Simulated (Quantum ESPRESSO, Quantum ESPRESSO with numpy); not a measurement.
# GeCl2 (invented, fluorite type): band edges, effective masses and transport, part 6 of 6

Aim: where do the bands of GeCl2 (invented, fluorite type) have their extrema, how heavy are electrons and holes, and what Seebeck coefficient follows?

Quantum ESPRESSO 7.5; DFT LDA, scalar-relativistic, plane waves, PseudoDojo norm-conserving pseudopotentials.

So far. Step 4 (Ground state): At this level the gap is 2.26 eV on the k-mesh of the self-consistent run, which can miss the band edges. Step 6 (Bands along a path): On this path the gap is indirect, 2.24 eV, with the valence top at L and the conduction bottom between Γ and X. The least direct gap is 3.18 eV. The relaxed cell has a = 6.395 Å (conventional setting).

## 9. Curvature at the band edges

The curvature is taken from levels at small steps around each extremum, in 13 directions and at two step lengths.

bands.in

```
&control
  verbosity = 'high'
   calculation = 'bands'
   prefix = 'x'
   outdir = './tmp'
   pseudo_dir = './pseudo'
/
&system
  nbnd = 23
   ibrav = 0
   nat = 3
   ntyp = 2
   ecutwfc = 78.0
   occupations = 'fixed'
/
&electrons
  diago_full_acc = .true.
  diago_thr_init = 1.0d-9
   conv_thr = 1.0d-12
   mixing_beta = 0.7
   electron_maxstep = 100
/
ATOMIC_SPECIES
 Ge     72.6300  Ge.upf
 Cl     35.4500  Cl.upf
CELL_PARAMETERS angstrom
     0.000000000    3.197587237    3.197587237
     3.197587237    0.000000000    3.197587237
     3.197587237    3.197587237    0.000000000
ATOMIC_POSITIONS crystal
 Ge     0.000000000   0.000000000   0.000000000
 Cl     0.250000000   0.250000000   0.250000000
 Cl     0.750000000   0.750000000   0.750000000
K_POINTS crystal
 159
   0.000000000  0.210418372  0.210418372 1
   0.000000000  0.230774844  0.230774844 1
   0.020356473  0.210418372  0.230774844 1
   0.020356473  0.230774844  0.210418372 1
   0.014394200  0.224812572  0.239206771 1
  -0.014394200  0.224812572  0.210418372 1
   0.014394200  0.239206771  0.224812572 1
  -0.014394200  0.210418372  0.224812572 1
      [... 151 more points cut here ...]
```

Run with:

```bash
> OMP_NUM_THREADS=1 mpirun -n 4 pw.x -nk 4 -in bands.in > bands.out
```

The program printed:

```text
[banner, memory and clock lines left out]
Program PWSCF v.7.5

     Atomic positions and unit cell read from directory:
     ./tmp/x.save/

     Message from routine setup:
     using ibrav=0 with symmetry is DISCOURAGED, use correct ibrav instead

     G-vector sticks info

     bravais-lattice index     =            0
     lattice parameter (alat)  =       8.5455  a.u.
     unit-cell volume          =     441.2592 (a.u.)^3
     number of atoms/cell      =            3
     number of atomic types    =            2
     number of electrons       =        28.00
     number of Kohn-Sham states=           23
     kinetic-energy cutoff     =      78.0000  Ry
     charge density cutoff     =     312.0000  Ry
     Exchange-correlation= SLA  PW   NOGX NOGC
                           (   1   4   0   0   0   0   0)

     celldm(1)=   8.545476  celldm(2)=   0.000000  celldm(3)=   0.000000
     celldm(4)=   0.000000  celldm(5)=   0.000000  celldm(6)=   0.000000

     crystal axes: (cart. coord. in units of alat)
               a(1) = (   0.000000   0.707107   0.707107 )
               a(2) = (   0.707107   0.000000   0.707107 )
               a(3) = (   0.707107   0.707107   0.000000 )

     reciprocal axes: (cart. coord. in units 2 pi/alat)
               b(1) = ( -0.707107  0.707107  0.707107 )
               b(2) = (  0.707107 -0.707107  0.707107 )
               b(3) = (  0.707107  0.707107 -0.707107 )

     PseudoPot. # 1 for Ge read from file:
     ./pseudo/Ge.upf
     Pseudo is Norm-conserving + core correction, Zval = 14.0
     Using radial grid of 1524 points,  6 beta functions with:
                l(1) =   0
                l(2) =   0
                l(3) =   1
                l(4) =   1
                l(5) =   2
                l(6) =   2

     PseudoPot. # 2 for Cl read from file:
     ./pseudo/Cl.upf
     Pseudo is Norm-conserving + core correction, Zval =  7.0
     Using radial grid of 1016 points,  6 beta functions with:
                l(1) =   0
                l(2) =   0
                l(3) =   1
                l(4) =   1
                l(5) =   2
                l(6) =   2

     atomic species   valence    mass     pseudopotential
     Ge               14.00    72.63000     Ge( 1.00)
     Cl                7.00    35.45000     Cl( 1.00)

     48 Sym. Ops., with inversion, found

   Cartesian axes

     site n.     atom                  positions (alat units)
         1        Ge     tau(   1) = (   0.0000000   0.0000000   0.0000000  )
         2        Cl     tau(   2) = (   0.3535534   0.3535534   0.3535534  )
         3        Cl     tau(   3) = (   1.0606602   1.0606602   1.0606602  )

   Crystallographic axes

     site n.     atom                  positions (cryst. coord.)
         1        Ge     tau(   1) = (  0.0000000  0.0000000  0.0000000  )
         2        Cl     tau(   2) = (  0.2500000  0.2500000  0.2500000  )
         3        Cl     tau(   3) = (  0.7500000  0.7500000  0.7500000  )

     number of k points=   159
                       cart. coord. in units 2pi/alat
        k(    1) = (   0.2975765  -0.0000000   0.0000000), wk =   0.0125786
        k(    2) = (   0.3263649  -0.0000000   0.0000000), wk =   0.0125786
        k(    3) = (   0.2975765   0.0287884   0.0000000), wk =   0.0125786
        k(    4) = (   0.2975765   0.0000000   0.0287884), wk =   0.0125786
        k(    5) = (   0.3179330   0.0203565   0.0000000), wk =   0.0125786
        k(    6) = (   0.3179330  -0.0203565   0.0000000), wk =   0.0125786
        [...]

                       cryst. coord.
        k(    1) = (   0.0000000   0.2104184   0.2104184), wk =   0.0125786
        k(    2) = (  -0.0000000   0.2307748   0.2307748), wk =   0.0125786
        k(    3) = (   0.0203565   0.2104184   0.2307748), wk =   0.0125786
        k(    4) = (   0.0203565   0.2307748   0.2104184), wk =   0.0125786
        k(    5) = (   0.0143942   0.2248126   0.2392068), wk =   0.0125786
        k(    6) = (  -0.0143942   0.2248126   0.2104184), wk =   0.0125786
        [...]

     Dense  grid:    40857 G-vectors     FFT dimensions: (  50,  50,  50)

     Dynamical RAM for                 wfc:       1.80 MB

     Dynamical RAM for     wfc (w. buffer):       1.80 MB

     Dynamical RAM for           str. fact:       1.25 MB

     Dynamical RAM for           local pot:       0.00 MB

     Dynamical RAM for          nlocal pot:       4.23 MB

     Dynamical RAM for                qrad:       2.84 MB

     Dynamical RAM for          rho,v,vnew:       4.73 MB

     Dynamical RAM for           G-vectors:       2.65 MB

     Dynamical RAM for          h,s,v(r/c):       0.10 MB

     Dynamical RAM for          <psi|beta>:       0.02 MB

     Dynamical RAM for                 psi:       3.60 MB

     Dynamical RAM for                hpsi:       3.60 MB

     Dynamical RAM for      wfcinit/wfcrot:       3.62 MB

     The potential is recalculated from file :
     ./tmp/x.save/charge-density

     Starting wfcs are   17 randomized atomic wfcs +    6 random wfcs

     Band Structure Calculation
     Davidson diagonalization with overlap

     Computing kpt #:     1  of    40 on this pool

     Computing kpt #:     2  of    40 on this pool

     Computing kpt #:     3  of    40 on this pool

     Computing kpt #:     4  of    40 on this pool

     Computing kpt #:     5  of    40 on this pool

     Computing kpt #:     6  of    40 on this pool

     Computing kpt #:     7  of    40 on this pool

     Computing kpt #:     8  of    40 on this pool

     Computing kpt #:     9  of    40 on this pool

     Computing kpt #:    10  of    40 on this pool

     Computing kpt #:    11  of    40 on this pool

     Computing kpt #:    12  of    40 on this pool

     Computing kpt #:    13  of    40 on this pool

     Computing kpt #:    14  of    40 on this pool

     Computing kpt #:    15  of    40 on this pool

     Computing kpt #:    16  of    40 on this pool

[...]
Computing kpt #:    33  of    40 on this pool

     Computing kpt #:    34  of    40 on this pool

     Computing kpt #:    35  of    40 on this pool

     Computing kpt #:    36  of    40 on this pool

     Computing kpt #:    37  of    40 on this pool

     Computing kpt #:    38  of    40 on this pool

     Computing kpt #:    39  of    40 on this pool

     Computing kpt #:    40  of    40 on this pool

     ethr =  1.00E-09,  avg # of iterations = 48.9

     End of band structure calculation

          k = 0.2976-0.0000 0.0000 (  5109 PWs)   bands (ev):

   -19.0205 -19.0195 -19.0190 -19.0183 -19.0183  -9.8330  -8.2258  -1.1439
     1.3038   1.3038   2.8904   3.6956   3.8313   3.8313   7.3449   8.7429
     8.7429  13.3509  13.7260  14.6245  17.1834  17.1834  18.4057

          k = 0.3264-0.0000 0.0000 (  5089 PWs)   bands (ev):

   -19.0207 -19.0195 -19.0190 -19.0181 -19.0181  -9.7787  -8.2587  -1.3317
     1.2172   1.2172   3.0537   3.7082   3.8894   3.8894   7.3515   8.9245
     8.9245  13.4544  13.7230  14.8880  17.0142  17.0142  18.5619

          k = 0.2976 0.0288 0.0000 (  5104 PWs)   bands (ev):

   -19.0205 -19.0195 -19.0190 -19.0183 -19.0183  -9.8301  -8.2285  -1.1503
     1.3048   1.3131   2.8848   3.6052   3.8352   3.9082   7.3630   8.7393
     8.7513  13.3624  13.7294  14.6250  17.1586  17.1864  18.4393

          k = 0.2976 0.0000 0.0288 (  5104 PWs)   bands (ev):

   -19.0205 -19.0195 -19.0190 -19.0183 -19.0183  -9.8301  -8.2285  -1.1503
     1.3048   1.3131   2.8848   3.6052   3.8352   3.9082   7.3630   8.7393
     8.7513  13.3624  13.7294  14.6250  17.1586  17.1864  18.4393

     [... levels at further points cut ...]
          k =-0.6739-0.0332-0.0332 (  5139 PWs)   bands (ev):

   -19.0226 -19.0199 -19.0186 -19.0169 -19.0169  -9.2143  -8.5401  -2.8777
     0.5972   0.6052   3.6127   4.3135   4.3459   4.7440   8.0016  10.4087
    10.4347  12.3496  14.8626  15.0559  17.1606  17.1713  17.7091

     XML data file, pseudopotentials, collected wavefunctions
```

Wall time 73 s (4 MPI ranks of Arm Neoverse V1, shared host); peak memory 0.08 GiB; 4.8 min of CPU time.

Numbers from this step:

| Property | Result |
| --- | --- |
| gap | 2.234 eV |
| least direct gap at the extrema | 3.184 eV |

Principal masses from central differences at 0.008 and 0.03 1/Å; none where several bands meet, where no mass tensor could be fitted or where the gap at the point is too small for a parabola; 0.04 and 0.08 1/Å away from Γ, extrapolated to zero step, since the plane-wave count jumps with k. Band extrema:

| band | point | k1 | k2 | k3 | valleys in the zone | degeneracy | E - E_VBM (eV) | direct gap there (eV) | m1 (m_e) | m2 (m_e) | m3 (m_e) | DOS mass of one valley (m_e) | conductivity mass (m_e) | non-parabolicity (1/eV) |
| --- | --- | --- | --- | --- | --- | --- | --- | --- | --- | --- | --- | --- | --- | --- |
| conduction | Γ-X 0.42 | 0 | 0.2104 | 0.2104 | 6 | 1 | 2.234 | 3.514 | 0.335 | 0.335 | 0.926 | 0.47 | 0.426 | - |
| valence | L | 0 | 0 | -0.5 | 4 | 1 | 0 | 4.215 | 0.888 | 0.888 | 1.43 | 1.04 | 1.02 | - |
| valence | X | 0 | -0.5 | -0.5 | 3 | 1 | -0.342 | 3.184 | 0.404 | 3.63 | 3.63 | 1.75 | 0.991 | - |

Cartesian directions of the cell. Directional masses, by row:

| band | point | branch from the edge | offset from the edge (eV) | m along 100 (m_e) | m along 010 (m_e) | m along 001 (m_e) | m along 110 (m_e) | m along 101 (m_e) | m along 011 (m_e) | m along 111 (m_e) |
| --- | --- | --- | --- | --- | --- | --- | --- | --- | --- | --- |
| conduction | Γ-X 0.42 | 1 | 0 | 0.926 | 0.335 | 0.335 | 0.492 | 0.492 | 0.335 | 0.426 |
| valence | L | 1 | 0 | 1.02 | 1.02 | 1.02 | 1.19 | 0.889 | 0.889 | 0.927 |
| valence | X | 1 | 0 | 0.404 | 3.63 | 3.63 | 0.727 | 0.727 | 3.63 | 0.991 |

Band alignment, in eV, zero at the valence-band maximum:

|  | energy (eV) |
| --- | --- |
| conduction Γ-X 0.42 | 2.23 |
| valence L | 0.00 |
| valence X | -0.34 |

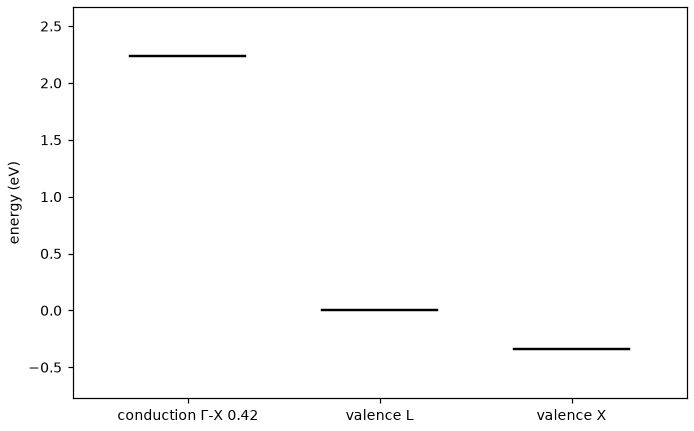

Band alignment.

The refined gap is 2.234 eV, 25 meV under the value on the ground-state mesh, which misses an extremum.

## 10. Transport from the interpolated bands

The bands are interpolated by star functions and summed on a fine mesh. With rigid bands and one relaxation time τ, the Seebeck coefficient is free of τ and the conductivities scale with it.

This step: DFT LDA, scalar-relativistic, plane waves, PseudoDojo norm-conserving pseudopotentials (Quantum ESPRESSO with numpy post-processing).

This step gave:

- hole density-of-states mass at 300 K: 2.68 m_e, all valleys
- electron density-of-states mass at 300 K: 1.64 m_e, all valleys; rough where light
- gap used: 2.234 eV

Rigid bands, constant relaxation time; rows that the mesh does not resolve are left out; x, y and z agree. Transport, by row, the first 40 of 48 rows:

| T (K) | doping (cm^-3, + holes) | mu - E_VBM (eV) | S x (uV/K) | sigma/tau x (1/(Ω m s)) | kappa_e/tau x (W/(m K s)) | S² sigma/tau x (W/(m K² s)) | R_H, B along z (cm³/C) | Lorenz number (1e-8 V²/K²) | conductivity mass (m_e) | minority/majority carriers | mean S with tau ~ 1/DOS (uV/K) |
| --- | --- | --- | --- | --- | --- | --- | --- | --- | --- | --- | --- |
| 300 | -1.00e21 | 2.443 | -52.2 | 5.79e19 | 3.96e14 | 1.57e11 | -0.00571 | 2.28 | 0.487 | 1.00e-42 | -29.8 |
| 300 | -3.00e20 | 2.329 | -102.7 | 1.81e19 | 1.21e14 | 1.91e11 | -0.0194 | 2.23 | 0.467 | 2.80e-40 | -62.4 |
| 300 | -1.00e20 | 2.27 | -164.1 | 6.42e18 | 4.07e13 | 1.73e11 | -0.059 | 2.12 | 0.439 | 8.10e-39 | -109.6 |
| 300 | -3.00e19 | 2.226 | -252 | 1.99e18 | 1.20e13 | 1.27e11 | -0.197 | 2.01 | 0.424 | 1.50e-37 | -193 |
| 300 | -1.00e19 | 2.193 | -341.7 | 6.73e17 | 3.98e12 | 7.85e10 | -0.593 | 1.97 | 0.419 | 1.60e-36 | -281.2 |
| 300 | -3.00e18 | 2.161 | -443.6 | 2.03e17 | 1.19e12 | 3.99e10 | -1.98 | 1.96 | 0.417 | 1.80e-35 | -382.6 |
| 300 | -1.00e18 | 2.132 | -537.8 | 6.76e16 | 3.96e11 | 1.96e10 | -5.93 | 1.95 | 0.417 | 1.70e-34 | -476.5 |
| 300 | -1.00e17 | 2.072 | -736 | 6.77e15 | 3.96e10 | 3.67e9 | -59.3 | 1.95 | 0.416 | 1.70e-32 | -674.6 |
| 300 | 1.00e17 | 0.181 | 817.2 | 2.66e15 | 1.49e10 | 1.78e9 | 61.2 | 1.87 | 1.06 | 1.70e-32 | 767.1 |
| 300 | 1.00e18 | 0.1214 | 618.8 | 2.66e16 | 1.49e11 | 1.02e10 | 6.12 | 1.87 | 1.06 | 1.70e-34 | 568.8 |
| 300 | 3.00e18 | 0.0928 | 524.3 | 7.98e16 | 4.47e11 | 2.19e10 | 2.04 | 1.87 | 1.06 | 1.90e-35 | 474.4 |
| 300 | 1.00e19 | 0.0611 | 421.1 | 2.66e17 | 1.49e12 | 4.71e10 | 0.612 | 1.87 | 1.06 | 1.60e-36 | 371.6 |
| 300 | 3.00e19 | 0.0311 | 328.1 | 7.96e17 | 4.51e12 | 8.56e10 | 0.204 | 1.89 | 1.06 | 1.70e-37 | 279.5 |
| 300 | 1.00e20 | -0.0056 | 229.7 | 2.63e18 | 1.53e13 | 1.39e11 | 0.0612 | 1.94 | 1.07 | 1.20e-38 | 184.2 |
| 300 | 3.00e20 | -0.0492 | 148.8 | 7.78e18 | 4.75e13 | 1.72e11 | 0.0204 | 2.04 | 1.09 | 7.60e-40 | 109.6 |
| 300 | 1.00e21 | -0.1275 | 79.1 | 2.52e19 | 1.66e14 | 1.57e11 | 0.00606 | 2.2 | 1.12 | 1.10e-41 | 51.4 |
| 600 | -1.00e21 | 2.43 | -97 | 5.58e19 | 7.02e14 | 5.25e11 | -0.00576 | 2.09 | 0.505 | 1.20e-21 | -58.7 |
| 600 | -3.00e20 | 2.303 | -173 | 1.77e19 | 2.11e14 | 5.29e11 | -0.0194 | 1.99 | 0.479 | 4.80e-20 | -121.6 |
| 600 | -1.00e20 | 2.225 | -254.6 | 6.05e18 | 7.10e13 | 3.92e11 | -0.0585 | 1.96 | 0.466 | 6.60e-19 | -194.7 |
| 600 | -3.00e19 | 2.155 | -352.7 | 1.84e18 | 2.14e13 | 2.29e11 | -0.196 | 1.93 | 0.459 | 8.60e-18 | -289.4 |
| 600 | -1.00e19 | 2.096 | -445.7 | 6.16e17 | 7.12e12 | 1.22e11 | -0.587 | 1.93 | 0.458 | 8.10e-17 | -381.4 |
| 600 | -3.00e18 | 2.033 | -548.8 | 1.85e17 | 2.14e12 | 5.57e10 | -1.96 | 1.93 | 0.457 | 9.10e-16 | -484.2 |
| 600 | -1.00e18 | 1.975 | -643.3 | 6.17e16 | 7.13e11 | 2.55e10 | -5.88 | 1.92 | 0.457 | 8.20e-15 | -578.6 |
| 600 | -1.00e17 | 1.856 | -841.6 | 6.17e15 | 7.13e10 | 4.37e9 | -58.8 | 1.92 | 0.456 | 8.30e-13 | -776.9 |
| 600 | 1.00e17 | 0.4178 | 911.3 | 2.54e15 | 2.87e10 | 2.11e9 | 60.9 | 1.88 | 1.11 | 8.30e-13 | 858.1 |
| 600 | 1.00e18 | 0.2986 | 712.9 | 2.54e16 | 2.87e11 | 1.29e10 | 6.09 | 1.88 | 1.11 | 8.30e-15 | 659.7 |
| 600 | 3.00e18 | 0.2417 | 618.2 | 7.62e16 | 8.61e11 | 2.91e10 | 2.03 | 1.88 | 1.11 | 9.20e-16 | 565.1 |
| 600 | 1.00e19 | 0.1791 | 514.7 | 2.54e17 | 2.87e12 | 6.73e10 | 0.609 | 1.89 | 1.11 | 8.20e-17 | 461.6 |
| 600 | 3.00e19 | 0.1212 | 420.6 | 7.61e17 | 8.63e12 | 1.35e11 | 0.203 | 1.89 | 1.11 | 8.90e-18 | 367.8 |
| 600 | 1.00e20 | 0.0552 | 318.8 | 2.53e18 | 2.89e13 | 2.57e11 | 0.0608 | 1.91 | 1.11 | 7.40e-19 | 266.8 |
| 600 | 3.00e20 | -0.0121 | 229.4 | 7.51e18 | 8.83e13 | 3.95e11 | 0.0202 | 1.96 | 1.13 | 6.70e-20 | 179.4 |
| 600 | 1.00e21 | -0.1089 | 142 | 2.43e19 | 3.08e14 | 4.91e11 | 0.00603 | 2.11 | 1.16 | 3.10e-21 | 95 |
| 900 | -1.00e21 | 2.409 | -134.2 | 5.38e19 | 9.60e14 | 9.69e11 | -0.00578 | 1.98 | 0.524 | 2.00e-14 | -89.3 |
| 900 | -3.00e20 | 2.263 | -220.7 | 1.70e19 | 2.87e14 | 8.27e11 | -0.0194 | 1.88 | 0.498 | 4.40e-13 | -165.7 |
| 900 | -1.00e20 | 2.161 | -308.7 | 5.76e18 | 9.61e13 | 5.49e11 | -0.0583 | 1.85 | 0.489 | 5.00e-12 | -248.9 |
| 900 | -3.00e19 | 2.062 | -409.9 | 1.74e18 | 2.89e13 | 2.93e11 | -0.195 | 1.84 | 0.485 | 6.00e-11 | -348.1 |
| 900 | -1.00e19 | 1.974 | -503.7 | 5.82e17 | 9.63e12 | 1.48e11 | -0.584 | 1.84 | 0.484 | 5.50e-10 | -441.3 |
| 900 | -3.00e18 | 1.881 | -607.2 | 1.75e17 | 2.89e12 | 6.44e10 | -1.95 | 1.84 | 0.484 | 6.20e-9 | -544.6 |
| 900 | -1.00e18 | 1.795 | -701.8 | 5.82e16 | 9.63e11 | 2.87e10 | -5.85 | 1.84 | 0.484 | 5.60e-8 | -639.1 |
| 900 | -1.00e17 | 1.616 | -900.2 | 5.82e15 | 9.64e10 | 4.72e9 | -58.5 | 1.84 | 0.484 | 5.60e-6 | -837.5 |

Mean of the diagonal. Table of Seebeck coefficient by p-type doping:

| p-type doping (cm^-3) | 300 K (μV/K) | 600 K (μV/K) | 900 K (μV/K) |
| --- | --- | --- | --- |
| 1.0e17 | 817 | 911 | 971 |
| 1.0e18 | 619 | 713 | 773 |
| 3.0e18 | 524 | 618 | 678 |
| 1.0e19 | 421 | 515 | 574 |
| 3.0e19 | 328 | 421 | 480 |
| 1.0e20 | 230 | 319 | 378 |
| 3.0e20 | 149 | 229 | 286 |
| 1.0e21 | 79.1 | 142 | 193 |

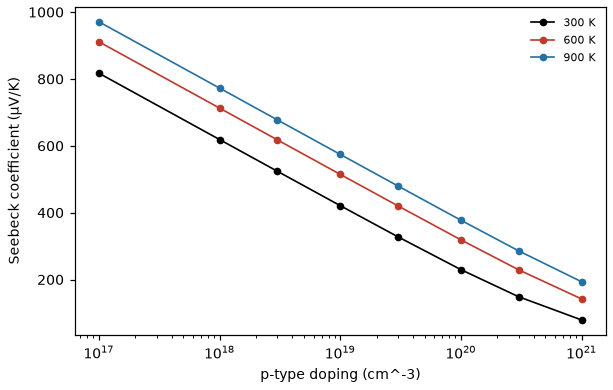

Seebeck coefficient against p-type doping.

Table of density of states by energy, zero at the valence-band maximum; read off at these points:

| energy (eV) | density of states (states/eV/cell) |
| --- | --- |
| -1.500 | 3.14 |
| -1.460 | 3.67 |
| -1.250 | 2.58 |
| -1.000 | 3.96 |
| -0.750 | 5.32 |
| -0.580 | 4.76 |
| -0.500 | 3.82 |
| -0.250 | 1.17 |
| 0.000 | 0.065 |
| 0.250 | 0 |
| 0.500 | 0 |
| 0.750 | 0 |
| 1.000 | 0 |
| 1.250 | 0 |
| 1.500 | 0 |
| 1.750 | 0 |
| 2.000 | 0 |
| 2.250 | 0.0975 |
| 2.500 | 0.565 |
| 2.750 | 0.887 |
| 3.000 | 1.18 |
| 3.250 | 1.35 |
| 3.500 | 1.53 |

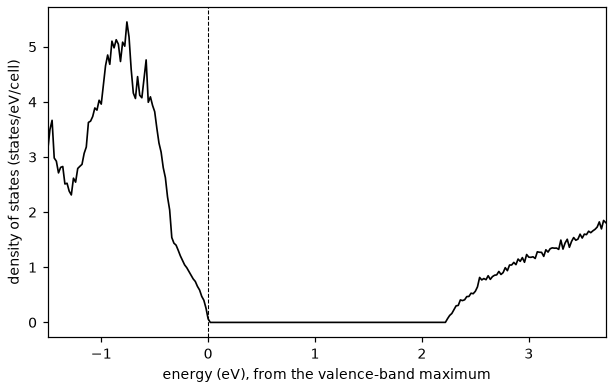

Density of states against energy.

Settings: bands on 16×16×16 points, 940 star functions (5 a point), sums on 99×99×99; no shift of the gap.

The thermal density-of-states mass of electrons, 1.6 mₑ, agrees with 1.6 mₑ from the curvature and the valley count.

## 11. What came out

| Item | Value |
| --- | --- |
| gap | 2.234 eV, indirect |
| valence-band maximum | L |
| conduction-band minimum | Γ–X at 0.42 |
| electron masses (mₑ) | 0.335, 0.335, 0.926 |
| electron valleys | 6 |
| hole masses (mₑ) | 0.888, 0.888, 1.43 |
| hole valleys | 4 |
| Seebeck coefficient at 300 K, n-type 1e19 cm⁻³ (x, y, z) | -342, -342, -342 µV/K |
| Seebeck coefficient at 300 K, p-type 1e19 cm⁻³ (x, y, z) | 421, 421, 421 µV/K |

**Reading.** GeCl2 (invented, fluorite type) has an indirect gap of 2.23 eV at this level, from L to Γ–X at 0.42, with conductivity masses of 0.43 mₑ (from the curvature) for electrons and 1.0 mₑ for holes. The conduction valley is anisotropic: its heaviest mass is 2.8 times its lightest. At 1e20 cm⁻³ and 300 K the power factor over τ is larger for electrons, by a factor of 1.2; equal relaxation times are assumed, which favours heavy bands. Between 1e17 and 1e18 cm⁻³ the Seebeck coefficient of holes falls by 198 µV/K, the (k/e) ln 10 = 198 µV/K a decade of a non-degenerate gas. Semilocal functionals usually give gaps that are too small, and light masses that are too light along with them. Spin–orbit coupling is left out, which can shift and split bands of the heavier elements. The structure was built on a prototype and is not known to exist; its stability against other structures was not tested. A zone-centre mode is imaginary: this structure is unstable and would distort.

[Launcher and loader lines and one remark on files are left out of these logs.]

[Logs are printed without paths, hosts, clocks, repeated set-up lines and the standing remarks that a program may print on its own settings, such as how far it seeks lower states.]

[Hosts, paths, dates, database ids (printed as entryN), source tags and the programs' standing remarks are cut or masked in the printed files.]
